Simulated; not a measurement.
AlH$_{4}$Br: several calculations on one system

Part 1: Relaxation

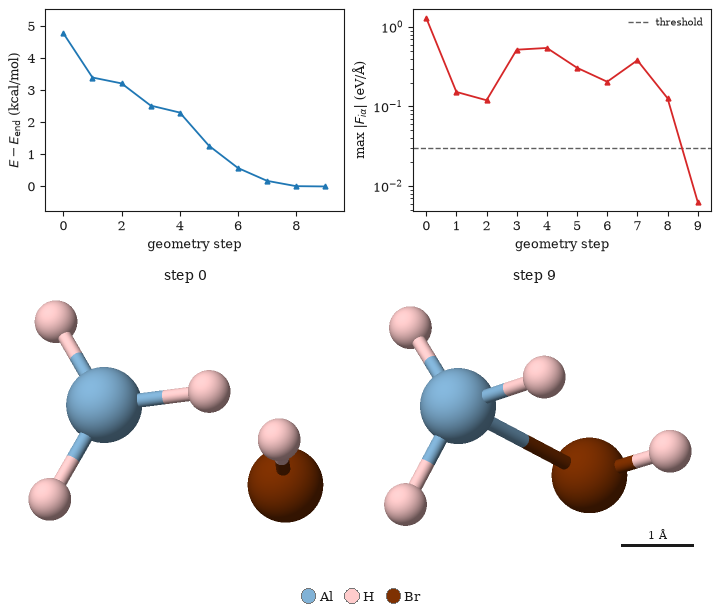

First and last geometry of a relaxation of AlH4Br, with the history of the run. The picture is a ball-and-stick view, seen at a tilt.

The run was meant to prepare an end point of a later path (reaction) calculation, from a guessed geometry; whether the relaxed structure still is that end point isn't judged here.

All numbers below come from RKS B3LYP-D4/def2-SVP. Set-up: no spin polarisation; force threshold 0.03 eV/Å; at most 50 steps.

> What do the curves and the structures tell?

It converged. The largest move after the best rigid fit is that of the Br atom, 0.70 Å. Largest moves by element: Br 0.70 Å, H 0.68 Å, Al 0.08 Å. Near-neighbour distances that change, for instance: Al–Br 3.605 → 2.882 Å, Br–H 1.508 → 1.431 Å, Al–H 1.573 → 1.592 Å. New bonds form, among them: Al–Br (3.60 → 2.88 Å). Among the angles between lasting bonds that change: H–Al–H 122.7° → 119.7°. The energy falls by 4.78 kcal/mol in 9 geometry steps. The largest force component goes from 1.3 to 0.0063 eV/Å. Cost: 20 s on 1 thread of Arm Neoverse V2, with other jobs on the host, peak memory 0.13 GiB.

Part 2: Relaxation

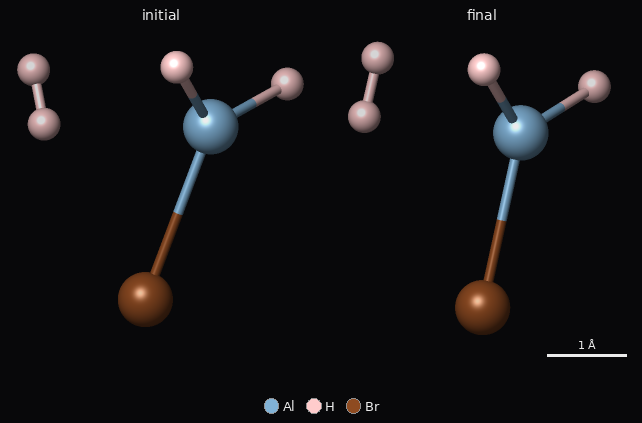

The structure of AlH$_{4}$Br before (left) and after (right) a relaxation, at one scale.

Style: ball-and-stick. Shown at a tilt.

The run was meant to prepare an end point of a later path (reaction) calculation, from a guessed geometry; whether the relaxed structure still is that end point isn't judged here.

Method: RKS B3LYP-D4/def2-SVP. (no spin polarisation; force threshold 0.03 eV/Å; at most 50 steps)

Q: What changed between the two?

A: Over 6 accepted moves (7 points after the start) the energy falls by 14.9 kJ/mol. The largest force component goes from 1.7 to 0.015 eV/Å. The line search rejected the trial step at point 6 of the run, counted from 0. The atom that moves furthest after the best rigid fit is an H atom (0.37 Å). Largest moves by element: H 0.37 Å, Br 0.27 Å, Al 0.18 Å. Some distances before and after: Al–H 2.470 → 2.334 Å, Al–Br 2.374 → 2.282 Å, H–H 0.721 → 0.765 Å, Al–H 1.571 → 1.575 Å. Among the angles between lasting bonds that change: H–Al–H 126.0° → 123.9°. Cost: 16 s on 1 thread of Arm Neoverse V2, on a shared host, peak memory 0.13 GiB.

Limits of the set-up: the start holds two separate molecules, 2.5 Å apart at their closest, whose relative position is a soft coordinate.

Part 3: Path

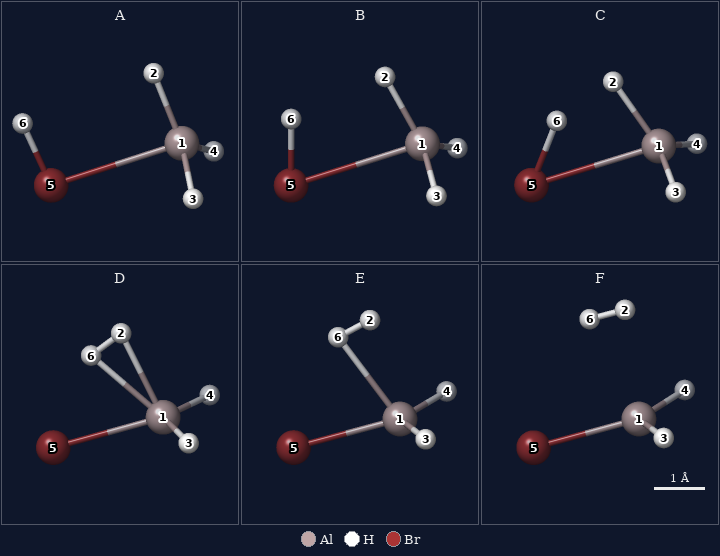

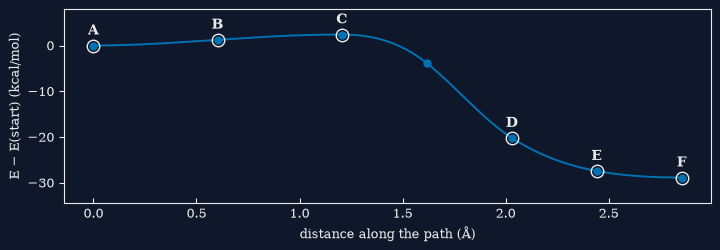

A nudged-elastic-band calculation for AlH₄Br. Images are numbered from 0 (start) to 6 (end). Frames A to F are images 0, 1, 2, 4, 5, 6. Style: ball-and-stick. Shown at a tilt.

Computed with RKS B3LYP-D4/def2-SVP. Set-up: 5 movable images; climbing image; force threshold 0.03 eV/Å; iteration limit 60; starting path through a guess of the saddle point.

Q: Describe the mechanism and the energy profile.

A: Forward barrier 2.4 kcal/mol, backward barrier 31.3 kcal/mol, with image 2 at the top; the reaction energy is −28.9 kcal/mol. Breaking: Al1–H2 (1.59 → 1.63 at the top → 2.36 Å), Br5–H6 (1.43 → 1.51 at the top → 3.07 Å). Forming: H2–H6 (2.96 → 1.47 at the top → 0.76 Å). The band is converged. At the top, the vibrational analysis gives one imaginary mode (304i cm⁻¹), as a transition state must have.

The run took 89 s on 1 thread of Arm Neoverse V2, with other jobs on the host, peak memory 0.14 GiB.
